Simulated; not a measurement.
CH₈Al₂Si

```yaml
atoms:
  - { symbol: C, position_ang: [-1.1685, -1.5811, 1.6267] }
  - { symbol: Al, position_ang: [0.5013, -0.9736, 0.8210] }
  - { symbol: Al, position_ang: [2.0081, -0.9718, -1.1596] }
  - { symbol: Si, position_ang: [2.6041, 0.2459, 0.8560] }
  - { symbol: H, position_ang: [-0.9777, -2.1739, 2.5370] }
  - { symbol: H, position_ang: [-1.7496, -2.2084, 0.9310] }
  - { symbol: H, position_ang: [-1.8017, -0.7276, 1.9215] }
  - { symbol: H, position_ang: [0.3584, -0.4104, -0.8659] }
  - { symbol: H, position_ang: [2.5984, 1.7421, 0.8319] }
  - { symbol: H, position_ang: [3.7378, -0.2507, 1.6969] }
  - { symbol: H, position_ang: [1.4003, -2.2276, -0.0749] }
  - { symbol: H, position_ang: [2.2439, -1.4823, -2.6429] }
```

Geometry: r2SCAN-D4/def2-SVP.

These are results of isolated molecule in a Gaussian basis; Kohn-Sham density functional theory, functional PBE0, not measurements.

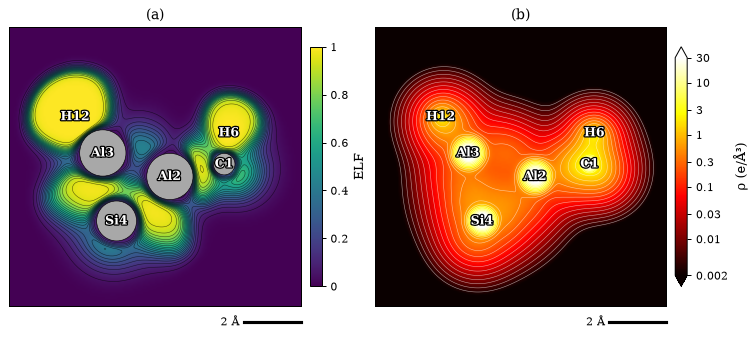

Figure 1. (a) electron localisation function; (b) total electron density on the plane of atoms C1, Al2 and Al3. Grey discs cover the atomic cores in the ELF map.

Question: Read the bonding off the picture.

Answer: Atoms in the plane: C, Al, Si and H.
C–Al (1.95 Å): ρ at the midpoint is about 0.71 e/Å³; the ELF peaks at about 0.95 between the atoms, as expected for a shared but strongly polarised pair.
Al–Si (2.43 Å): ρ at the midpoint is about 0.47 e/Å³; the ELF peaks at about 0.95 between the atoms: a covalent bond.
Al–Al (2.49 Å): ρ is about 0.26 e/Å³ halfway; the ELF is about 0.25 at the midpoint.
C–H (1.10 Å): the density is about 1.9 e/Å³ at the midpoint; the ELF climbs to about 1 towards the hydrogen, as it does in any bond to H: an ordinary covalent bond to hydrogen.
Al–H (1.59 Å): ρ at the midpoint is about 0.55 e/Å³; the ELF climbs to about 1 towards the hydrogen.

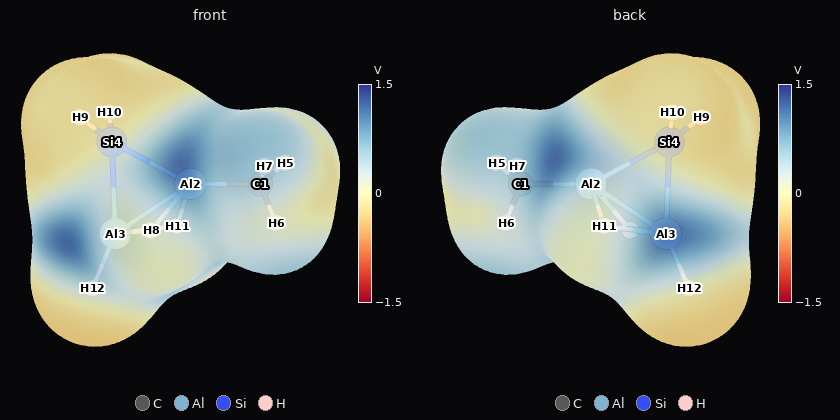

Figure 2. The molecular electrostatic potential painted on the density surface at 0.001 e/bohr³, seen from the front and from behind; red is negative and blue positive.

Question: Which sites attract a positive test charge, and which a negative one?

Answer: A positive charge is drawn to the negative regions and a negative charge to the positive ones. The most negative region (about −0.3 V) lies over H12, the most positive (about +1.2 V) over Al2 and Al3.

Question: What dipole moment does the calculation give?

Answer: Its dipole moment is 1.21 D.

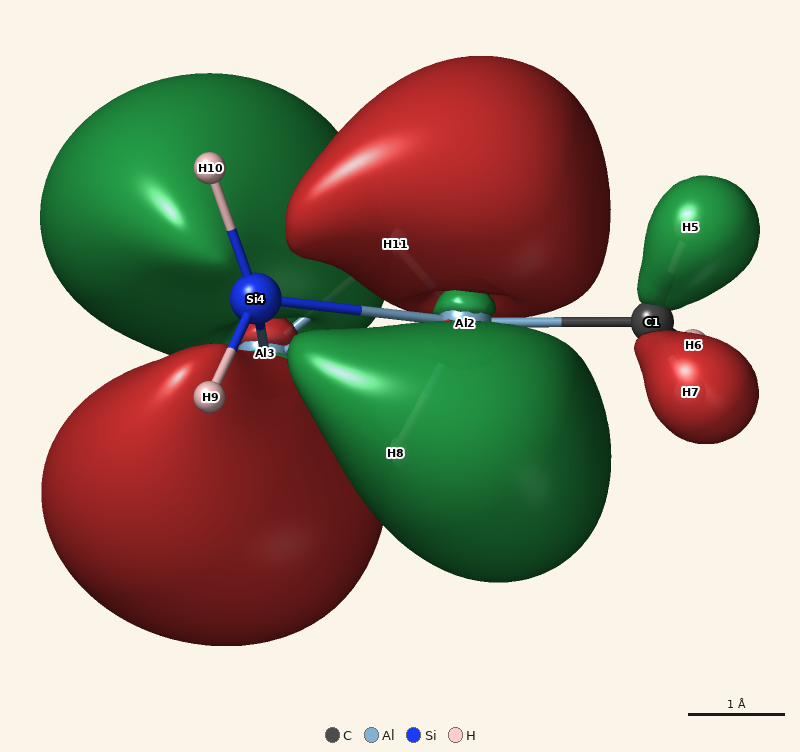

Figure 3. One frontier orbital at ±0.05 Å⁻³ᐟ² (green and red are the two phases), seen from one side.

Question: Which orbital is it: HOMO or LUMO?

Answer: The LUMO, at −0.84 eV. It lies mainly on Al3 (about 45 %) and Al2 (about 25 %); π-antibonding (π*) across Al3–Al2.

The run behind this (12 atoms in its input) took 6.6 s of wall time on 2 threads of Intel Xeon 6975P-C (Granite Rapids). Launch command: `dft run input.yaml --threads 2 --pin off --max-ram 4350MiB --events-out events.jsonl --progress --plain --runs-dir runs`. The host was shared, so the time is rough. The program was a development build.
